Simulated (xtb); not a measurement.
**Molecular dynamics, with input and output: C2H6AlN**

- system: C2H6AlN
- method: GFN2-xTB (xtb 6.7.1)

The geometry was optimised with GFN2-xTB.

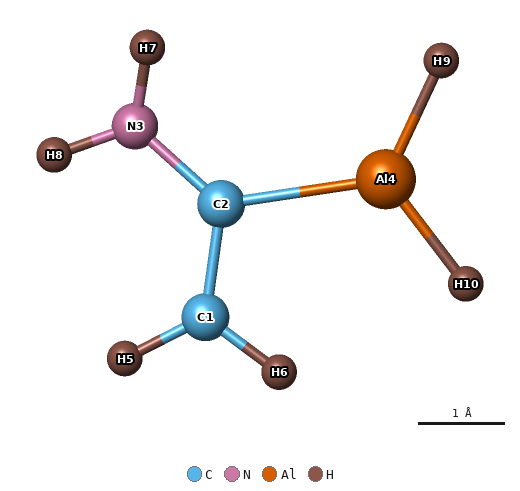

Figure 1. The input geometry (ball-and-stick view, seen on its broad side; atoms are numbered from 1 in the order of the input). Sticks mark near contacts. Bond lengths as drawn: Al–C 1.98 Å, Al–H 1.55 to 1.56 Å, C–C 1.35 Å, C–H 1.08 to 1.09 Å, C–N 1.38 Å and H–N 1.01 Å.

### Summary

```csv
quantity,value
outcome,finished
trajectory,"10 frames kept, 180 fs"
electrons treated,22
potential energy (first step),−11.274635 hartree
dispersion energy (first step),−0.005015 hartree
basis functions (first step),28
hardware,"1 thread of Intel Xeon @ 2.70GHz, 189 GiB of memory available, shared host"
wall time,3.4 s
peak memory,0.072 GiB
```

### Notes

Settings chosen away from the usual ones: method = gfn2-xtb; task = md; geo = {"prev": "A"}; x = {"md_temperature": 200, "md_time": 0.2, "time_step": 0.25, "md_dump": 20, "hydrogen_mass": 1, "shake": 0, "nvt": "false"}. So short a trajectory is not equilibrated.

### The input (mol.coord)
```
$coord
     -2.276912110300     -0.288636768275     -1.120777667254  c
      0.071941873565     -0.555201535415     -0.177747639282  c
      1.484417665416     -2.733526633794     -0.458844400320  n
      0.818988405152      2.572710940588      1.749319473566  al
     -3.252691092012     -1.686032545652     -2.245693834722  h
     -3.304998711142      1.435757217707     -0.696023926222  h
      3.366547091021     -2.560578898868     -0.231491450267  h
      0.960925734372     -3.940513606853     -1.844561670247  h
      3.408933647996      3.156617415836      3.025375936481  h
     -1.277152504067      4.599423311988      2.000464075529  h
$end
```

### File .CHRG
```
0
```

### File .UHF
```
0
```

### File xtb.inp
```
$md
   temp=200
   time=0.2
   step=0.25
   dump=20
   hmass=1
   shake=0
   nvt=false
$end
```

Launched with:
```bash
xtb mol.coord --md --input xtb.inp --gfn 2 > run.log 2> xtb.err
```

### Log
```
* xtb version 6.7.1
   ID    Z sym.   atoms
    1    6 c      1, 2
    2    7 n      3
    3   13 al     4
    4    1 h      5-10

           -------------------------------------------------
          |                Calculation Setup                |
           -------------------------------------------------

          program call               : xtb mol.coord --md --input xtb.inp --gfn 2
          coordinate file            : mol.coord
          omp threads                :                     1

           -------------------------------------------------
          |                 G F N 2 - x T B                 |
           -------------------------------------------------

      * Hamiltonian:
        H0-scaling (s, p, d)           1.850000    2.230000    2.230000
        zeta-weighting                 0.500000
      * Dispersion:
        s8                             2.700000
        a1                             0.520000
        a2                             5.000000
        s9                             5.000000
      * Repulsion:
        kExp                           1.500000    1.000000
        rExp                           1.000000
      * Coulomb:
        alpha                          2.000000
        third order                    shell-resolved
        anisotropic                    true
        a3                             3.000000
        a5                             4.000000
        cn-shift                       1.200000
        cn-exp                         4.000000
        max-rad                        5.000000

          ...................................................
          :                      SETUP                      :
          :.................................................:
          :  # basis functions                  28          :
          :  # atomic orbitals                  27          :
          :  # shells                           15          :
          :  # electrons                        22          :
          :  max. iterations                   250          :
          :  Hamiltonian                  GFN2-xTB          :
          :  restarted?                      false          :
          :  GBSA solvation                  false          :
          :  PC potential                    false          :
          :  electronic temp.          300.0000000     K    :
          :  accuracy                    1.0000000          :
          :  -> integral cutoff          0.2500000E+02      :
          :  -> integral neglect         0.1000000E-07      :
          :  -> SCF convergence          0.1000000E-05 Eh   :
          :  -> wf. convergence          0.1000000E-03 e    :
          :  Broyden damping             0.4000000          :
          :  net charge                          0          :
          :  unpaired electrons                  0          :
          ...................................................

 iter      E             dE          RMSdq      gap      omega  full diag
   1    -11.3534504 -0.113535E+02  0.166E+01    1.94       0.0  T
   2    -11.4163331 -0.628827E-01  0.105E+01    3.15       1.0  T
   3    -11.3750247  0.413084E-01  0.356E+00    3.58       1.0  T
   4    -11.4102460 -0.352213E-01  0.214E+00    3.80       1.0  T
   5    -11.4331869 -0.229408E-01  0.569E-01    3.87       1.0  T
   6    -11.4333106 -0.123782E-03  0.384E-01    3.76       1.0  T
   7    -11.4335349 -0.224296E-03  0.153E-01    3.76       1.0  T
   8    -11.4335568 -0.218659E-04  0.667E-02    3.75       1.0  T
   9    -11.4335600 -0.324194E-05  0.204E-02    3.75       1.5  T
  10    -11.4335603 -0.288566E-06  0.117E-02    3.75       2.7  T
  11    -11.4335607 -0.345759E-06  0.361E-03    3.75       8.8  T
  12    -11.4335607 -0.223459E-07  0.967E-04    3.75      32.7  T
  13    -11.4335607 -0.645421E-10  0.148E-04    3.75     213.4  T

   *** convergence criteria satisfied after 13 iterations ***

         #    Occupation            Energy/Eh            Energy/eV
      -------------------------------------------------------------
         1        2.0000           -0.6244195             -16.9913
       ...           ...                  ...                  ...
         5        2.0000           -0.5003603             -13.6155
         6        2.0000           -0.4746325             -12.9154
         7        2.0000           -0.4535421             -12.3415
         8        2.0000           -0.4423259             -12.0363
         9        2.0000           -0.4055036             -11.0343
        10        2.0000           -0.3779529             -10.2846
        11        2.0000           -0.3532225              -9.6117 (HOMO)
        12                         -0.2152454              -5.8571 (LUMO)
        13                         -0.2076764              -5.6512
        14                         -0.1789296              -4.8689
        15                         -0.1774624              -4.8290
        16                         -0.1253793              -3.4117
       ...                                ...                  ...
        27                          1.0993750              29.9155
      -------------------------------------------------------------
                  HL-Gap            0.1379771 Eh            3.7545 eV
             Fermi-level           -0.2842340 Eh           -7.7344 eV

 SCC (total)                   0 d,  0 h,  0 min,  0.006 sec
 SCC setup                      ...        0 min,  0.000 sec (  1.634%)
 Dispersion                     ...        0 min,  0.000 sec (  0.877%)
 classical contributions        ...        0 min,  0.000 sec (  0.301%)
 integral evaluation            ...        0 min,  0.001 sec ( 13.055%)
 iterations                     ...        0 min,  0.004 sec ( 55.865%)
 molecular gradient             ...        0 min,  0.002 sec ( 26.087%)
 printout                       ...        0 min,  0.000 sec (  1.976%)

         :::::::::::::::::::::::::::::::::::::::::::::::::::::
         ::                     SUMMARY                     ::
         :::::::::::::::::::::::::::::::::::::::::::::::::::::
         :: total energy             -11.274635432739 Eh    ::
         :: gradient norm              0.000033589185 Eh/a0 ::
         :: HOMO-LUMO gap              3.754547711082 eV    ::
         ::.................................................::
         :: SCC energy               -11.433556636317 Eh    ::
         :: -> isotropic ES            0.031588430937 Eh    ::
         :: -> anisotropic ES          0.007767287660 Eh    ::
         :: -> anisotropic XC         -0.002345825243 Eh    ::
         :: -> dispersion             -0.005015082012 Eh    ::
         :: repulsion energy           0.158921203577 Eh    ::
         :: add. restraining           0.000000000000 Eh    ::
         :: total charge               0.000000000000 e     ::
         :::::::::::::::::::::::::::::::::::::::::::::::::::::

           -------------------------------------------------
          |                Property Printout                |
           -------------------------------------------------

    * Orbital Energies and Occupations

         #    Occupation            Energy/Eh            Energy/eV
      -------------------------------------------------------------
         1        2.0000           -0.6244195             -16.9913
         2        2.0000           -0.5882680             -16.0076
         3        2.0000           -0.5472489             -14.8914
         4        2.0000           -0.5303652             -14.4320
         5        2.0000           -0.5003603             -13.6155
         6        2.0000           -0.4746325             -12.9154
         7        2.0000           -0.4535421             -12.3415
         8        2.0000           -0.4423259             -12.0363
         9        2.0000           -0.4055036             -11.0343
        10        2.0000           -0.3779529             -10.2846
        11        2.0000           -0.3532225              -9.6117 (HOMO)
        12                         -0.2152454              -5.8571 (LUMO)
        13                         -0.2076764              -5.6512
        14                         -0.1789296              -4.8689
        15                         -0.1774624              -4.8290
        16                         -0.1253793              -3.4117
        17                         -0.1171512              -3.1878
        18                         -0.0358164              -0.9746
        19                          0.0568528               1.5470
        20                          0.1926736               5.2429
        21                          0.2230270               6.0689
        22                          0.2256604               6.1405
       ...                                ...                  ...
        27                          1.0993750              29.9155
      -------------------------------------------------------------
                  HL-Gap            0.1379771 Eh            3.7545 eV
             Fermi-level           -0.2842340 Eh           -7.7344 eV

     #   Z          covCN         q      C6AA      α(0)
     1   6 c        3.014    -0.125    31.168     9.158
     2   6 c        2.728    -0.040    28.977     8.813
     3   7 n        2.640    -0.261    26.783     7.686
     4  13 al       2.777     0.352    93.863    19.752
     5   1 h        0.926     0.025     2.663     2.552
     6   1 h        0.925     0.054     2.270     2.356
     7   1 h        0.860     0.155     1.365     1.830
     8   1 h        0.860     0.150     1.404     1.856
     9   1 h        0.879    -0.149     7.659     4.333
    10   1 h        0.881    -0.160     8.240     4.493

 Mol. C6AA /au·bohr⁶  :       1340.439853
 Mol. C8AA /au·bohr⁸  :      45928.083169
 Mol. α(0) /au        :         62.828263

Wiberg/Mayer (AO) data.
largest (>0.10) Wiberg bond orders for each atom

 ---------------------------------------------------------------------------
     #   Z sym  total        # sym  WBO       # sym  WBO       # sym  WBO
 ---------------------------------------------------------------------------
     1   6 c    3.979 --     2 c    1.706     5 h    0.967     6 h    0.919
                             4 al   0.215     3 n    0.148
     2   6 c    3.891 --     1 c    1.706     3 n    1.153     4 al   0.952
     3   7 n    3.270 --     2 c    1.153     7 h    0.953     8 h    0.951
                             1 c    0.148
     4  13 al   3.102 --     2 c    0.952     9 h    0.897    10 h    0.892
                             1 c    0.215
     5   1 h    0.999 --     1 c    0.967
     6   1 h    0.997 --     1 c    0.919
     7   1 h    0.976 --     3 n    0.953
     8   1 h    0.978 --     3 n    0.951
     9   1 h    0.978 --     4 al   0.897
    10   1 h    0.974 --     4 al   0.892
 ---------------------------------------------------------------------------

Topologies differ in total number of bonds
Writing topology from bond orders to xtbtopo.mol

molecular dipole:
                 x           y           z       tot (Debye)
 q only:        0.287      -0.478      -0.292
   full:        0.347      -0.553      -0.527       2.132
molecular quadrupole (traceless):
                xx          xy          yy          xz          yz          zz
 q only:        0.501      -1.453      -0.638      -1.268      -0.692       0.137
  q+dip:        1.785      -1.632      -0.847      -0.304       1.858      -0.938
   full:       -0.605      -0.890      -1.573      -3.133      -1.222       2.178

           -------------------------------------------------
          | TOTAL ENERGY              -11.274635432739 Eh   |
          | GRADIENT NORM               0.000033589185 Eh/α |
          | HOMO-LUMO GAP               3.754547711082 eV   |
           -------------------------------------------------
           -------------------------------------------------
          |               Molecular Dynamics                |
           -------------------------------------------------
 trajectories on xtb.trj or xtb.trj.<n>

 MD time /ps        :    0.20
 dt /fs             :    0.25
 SCC accuracy       :    2.00
 temperature /K     :  200.00
 max steps          :   800
 block length (av.) :  5000
 dumpstep(trj) /fs  :   20.00    80
 dumpstep(coords)/fs: 1000.00  4000
 H atoms mass (amu) :     1
 # deg. of freedom  :    30
 SHAKE off
         time (ps)    <Epot>      Ekin   <T>   T     Etot       error
      0    0.00      0.00000   0.0532    0.    0.   -11.22143    0.0000
    200    0.05    -11.19705   0.0241  471.  507.   -11.22906   -0.0014
    400    0.10    -11.22449   0.0262  462.  552.   -11.23035   -0.0002
    600    0.15    -11.23419   0.0188  470.  397.   -11.23069    0.0001
 average properties
 Epot               :  -11.238393120820847
 Epot (accurate SCC):  -11.252285359798613
 Ekin               :   2.1850906118559065E-002
 Etot               :  -11.216542214702288
 T                  :   459.99846168152311
 normal exit of md()

------------------------------------------------------------------------
------------------------------------------------------------------------
 total:
 *  cpu-time:     0 d,  0 h,  0 min,  3.375 sec
 * ratio c/w:     1.000 speedup
 SCF:
 *  cpu-time:     0 d,  0 h,  0 min,  0.006 sec
 * ratio c/w:     1.000 speedup
 MD:
 *  cpu-time:     0 d,  0 h,  0 min,  3.354 sec
 * ratio c/w:     1.000 speedup
```

### Standard error
```
normal termination of xtb
```

### Trajectory as extended XYZ (Å, eV, eV/Å), 10 frames, from step=0 to step=9
```
10
Properties=species:S:1:pos:R:3 step=0 time_fs=0.0 energy=-306.79846
C    -1.2049   -0.1527   -0.5931
C     0.0381   -0.2938   -0.0941
N     0.7855   -1.4465   -0.2428
Al    0.4334    1.3614    0.9257
H    -1.7212   -0.8922   -1.1884
H    -1.7489    0.7598   -0.3683
H     1.7815   -1.3550   -0.1225
H     0.5085   -2.0852   -0.9761
H     1.8039    1.6704    1.6010
H    -0.6758    2.4339    1.0586
10
Properties=species:S:1:pos:R:3 step=1 time_fs=20.0 energy=-306.22563
C    -1.2185   -0.2139   -0.6688
C     0.0206   -0.2411   -0.0939
N     0.7555   -1.4499   -0.2249
Al    0.4901    1.3697    0.9664
H    -1.6092   -1.0142   -1.2282
H    -1.9858    0.6503   -0.6333
H     1.7572   -1.4523   -0.2492
H     0.2482   -1.9087   -0.9310
H     1.7275    2.1673    1.4189
H    -0.8877    2.0378    1.0921
10
Properties=species:S:1:pos:R:3 step=2 time_fs=40.0 energy=-306.19553
C    -1.1825   -0.2132   -0.6934
C     0.0187   -0.3135   -0.1376
N     0.7565   -1.4526   -0.2623
Al    0.4481    1.4107    0.9623
H    -1.7003   -0.9714   -1.2095
H    -1.8151    0.7329   -0.4410
H     1.6269   -1.2172    0.0644
H     0.4119   -2.3055   -0.6264
H     1.9130    1.7892    1.3059
H    -0.4771    2.2445    1.8305
10
Properties=species:S:1:pos:R:3 step=3 time_fs=60.0 energy=-306.32676
C    -1.2381   -0.1492   -0.6365
C     0.0051   -0.2625   -0.1234
N     0.8671   -1.3938   -0.2383
Al    0.4196    1.3348    0.9382
H    -1.7375   -0.9047   -1.2580
H    -1.6125    0.8296   -0.6360
H     1.5265   -1.5577    0.4321
H     0.3406   -2.1385   -0.6820
H     1.9303    1.5231    0.8559
H    -0.4377    2.3636    1.6746
10
Properties=species:S:1:pos:R:3 step=4 time_fs=80.0 energy=-306.31076
C    -1.2368   -0.1069   -0.6554
C    -0.0670   -0.2814   -0.0412
N     0.8622   -1.3363   -0.2373
Al    0.4784    1.2997    0.8990
H    -1.6422   -0.9461   -1.2933
H    -1.8046    0.6745   -0.3323
H     1.3733   -1.5926    0.5176
H     0.4640   -2.1221   -0.7810
H     1.7859    1.8728    1.3334
H    -0.8327    2.0883    1.2236
10
Properties=species:S:1:pos:R:3 step=5 time_fs=100.0 energy=-306.30731
C    -1.2121   -0.1931   -0.6499
C    -0.0967   -0.4010    0.0053
N     0.8039   -1.3700   -0.3046
Al    0.4913    1.3904    0.9274
H    -1.6268   -0.7905   -1.4935
H    -1.7557    0.7554   -0.3764
H     1.4717   -1.4995    0.3489
H     0.6871   -2.1821   -0.9305
H     1.7611    1.7170    1.6295
H    -0.6675    2.4720    1.0420
10
Properties=species:S:1:pos:R:3 step=6 time_fs=120.0 energy=-306.00155
C    -1.1790   -0.1878   -0.6302
C     0.0023   -0.3183    0.0230
N     0.8319   -1.4037   -0.3397
Al    0.4153    1.3901    0.9445
H    -1.6227   -0.9252   -1.2698
H    -2.0148    0.6054   -0.4996
H     1.5531   -1.8254    0.1009
H     0.2683   -2.1550   -0.8016
H     1.7828    1.3328    1.5228
H    -0.0215    2.8628    0.7480
10
Properties=species:S:1:pos:R:3 step=7 time_fs=140.0 energy=-306.39350
C    -1.1996   -0.1921   -0.5493
C     0.0414   -0.2877   -0.0888
N     0.8049   -1.3713   -0.3407
Al    0.4506    1.3591    0.9166
H    -1.7108   -0.7747   -1.2366
H    -1.7931    0.7306   -0.4380
H     1.4313   -1.5742    0.3692
H     0.3913   -2.2917   -0.6021
H     1.3547    1.3033    2.1337
H    -0.5264    2.5702    0.7115
10
Properties=species:S:1:pos:R:3 step=8 time_fs=160.0 energy=-306.30026
C    -1.2556   -0.1031   -0.5474
C     0.0372   -0.2833   -0.2299
N     0.8585   -1.4073   -0.3062
Al    0.4461    1.3194    0.9501
H    -1.9664   -0.8873   -0.7953
H    -1.6757    0.8418   -0.4460
H     1.6095   -1.4181    0.3254
H     0.5324   -2.3836   -0.4805
H     1.2637    1.7647    2.1248
H    -0.5210    2.4994    0.4949
10
Properties=species:S:1:pos:R:3 step=9 time_fs=180.0 energy=-306.25841
C    -1.2162   -0.1400   -0.4807
C     0.1107   -0.2236   -0.1875
N     0.8395   -1.4160   -0.3006
Al    0.3783    1.3285    0.9247
H    -1.6503   -0.9085   -1.1769
H    -1.5815    0.8693   -0.4575
H     1.7605   -1.6180    0.0124
H     0.1825   -2.2008   -0.3326
H     1.6163    1.1203    1.7462
H    -0.3469    2.7564    0.7269
```

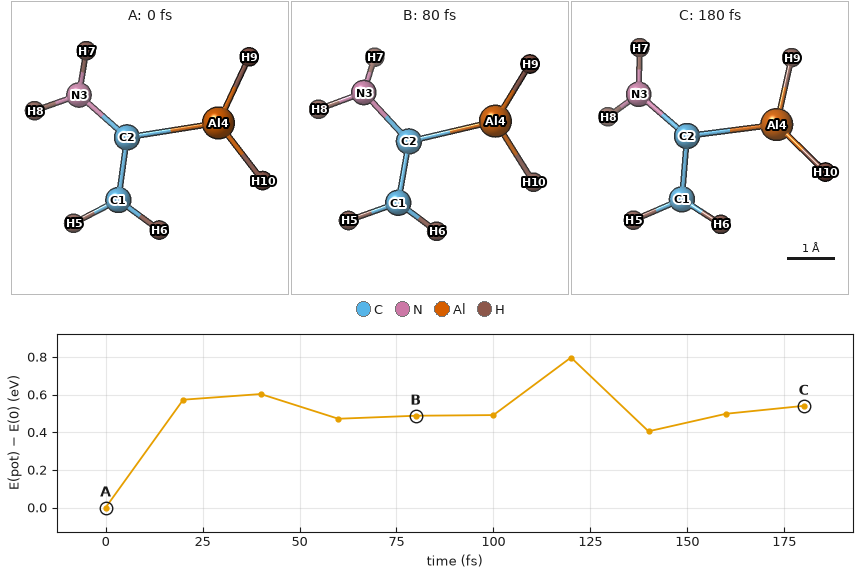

Figure 2. Frames of the molecular dynamics (ball-and-stick, seen on its broad side) above the curves, on which the letters mark them. The trajectory kept here has 10 frames over 180 fs. The potential energy ends 0.540 eV above its first value. After an unweighted best fit of the last frame on the first, the root-mean-square displacement is 0.29 Å, and H9 has moved furthest (0.49 Å).
